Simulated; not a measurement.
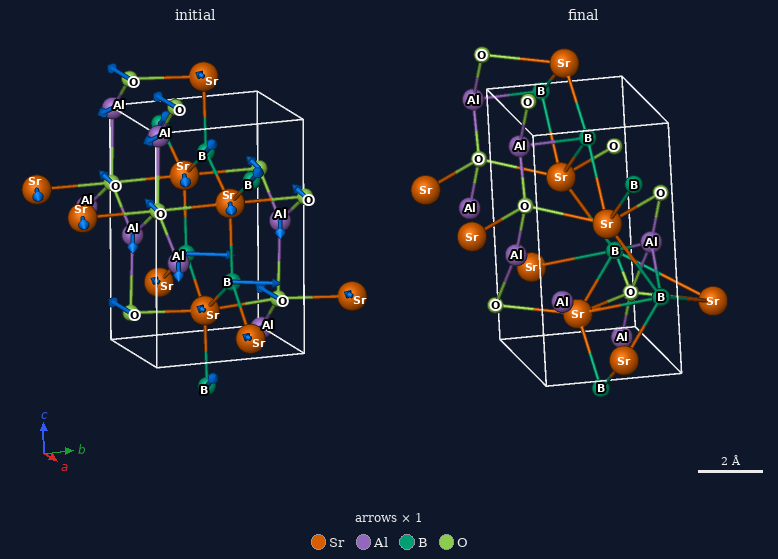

The structure of solid SrAlBO (a generated structure, set up in P1) (coarse preliminary run) before (left) and after (right) a relaxation, at one scale. The blue arrows give the displacements (the part carried along by the change of the cell is left out), at their true length.

A ball-and-stick model of the cell of the calculation, seen slightly off an axis.

All numbers below come from DFT PBE, scalar-relativistic, plane waves, PAW.

Input file:
```yaml
crystal:
  lattice:
    - [-4.2200775887, 0.0304489225, -0.0119928075]
    - [-0.0139478751, -0.0454024526, -4.8897361332]
    - [0.0527390808, -7.4760297165, -0.0676165102]
  atoms:
    - { symbol: Sr, position: [0.0077034958, 0.4996802742, 0.6722425377] }
    - { symbol: Sr, position: [0.5153858059, 0.4772033582, 0.1564746351] }
    - { symbol: Al, position: [-0.0066157833, 0.0221798003, 0.9871944487] }
    - { symbol: Al, position: [0.495813101, -0.0030304779, 0.5071886366] }
    - { symbol: B, position: [0.502739028, 0.4943011185, 0.8320188571] }
    - { symbol: B, position: [0.0008193393, 0.5137345189, 0.3351668697] }
    - { symbol: O, position: [-0.0028974339, 0.0119908077, 0.6691390591] }
    - { symbol: O, position: [0.4870524473, -0.0160593999, 0.1739082895] }
basis:
  ecutwfc: 420
kpoints:
  mp_grid: { grid: [6, 4, 4] }
hamiltonian:
  xc: pbe
scf:
  occupations: { method: gaussian, width: 0.2 }
  lower_state_search: "off"
output:
  forces: true
  stress: true
  eigenvalues: true
relax:
  adjacent_minimum: "off"
  f_tol: 0.025
  max_steps: 60
  cell: { stress_tol: 0.25 }
```

Run as
```bash
dft run input.yaml --threads 1 --pin off --max-ram 2048MiB --backend cpu --events-out ev --progress --plain --runs-dir out
```

Question: Summarise the run.

Answer: The run was cut off at its time limit before the relaxation converged, so the last structure is only a point on the way. The energy falls by 1150 meV per atom in 13 geometry steps. Largest force component: 0.73 eV/Å at the start, 0.91 eV/Å at the end. Pressure: −0.89 GPa at the start and 0.07 GPa at the end. The atom that moves furthest relative to the cell is B6 (1.57 Å roughly along [1 3 0]). By element the largest moves are B 1.57 Å, O 1.37 Å, Al 0.83 Å, Sr 0.74 Å. Cell: a 4.220 → 4.166 Å (−1.3 %), b 4.890 → 4.471 Å (−8.6 %), c 7.477 → 7.863 Å (+5.2 %), α 89.0° → 89.2°, β 90.8° → 107.2°, γ 89.7° → 88.5°. Volume −9.4 %. Near-neighbour distances that change, for instance: Sr2–B5 4.883 → 2.830 Å, B6–O8 3.313 → 1.406 Å, Sr2–B6 5.354 → 3.487 Å, Al4–O7 2.444 → 4.185 Å. New bonds form: Al3–B5 (3.28 → 2.32 Å), Al3–B5 (3.52 → 2.16 Å), Al4–B6 (3.42 → 2.34 Å), Al4–B6 (3.45 → 2.37 Å). Among the angles between lasting bonds that change: Sr1–O7–Sr1 177.7° → 116.0°, O7–Sr1–O7 177.7° → 116.0°, Sr1–B5–Sr2 118.6° → 176.0°. The space group stays P1 (No. 1).

Run time: the PBE cell relaxation behind this (8 atoms in its input) was stopped at its time limit after 5.1 min of wall time on one thread of Intel Xeon Platinum 8223CL (Skylake/Cascade Lake), with a peak memory of 0.59 GiB. The host was shared, and the program was a development build.
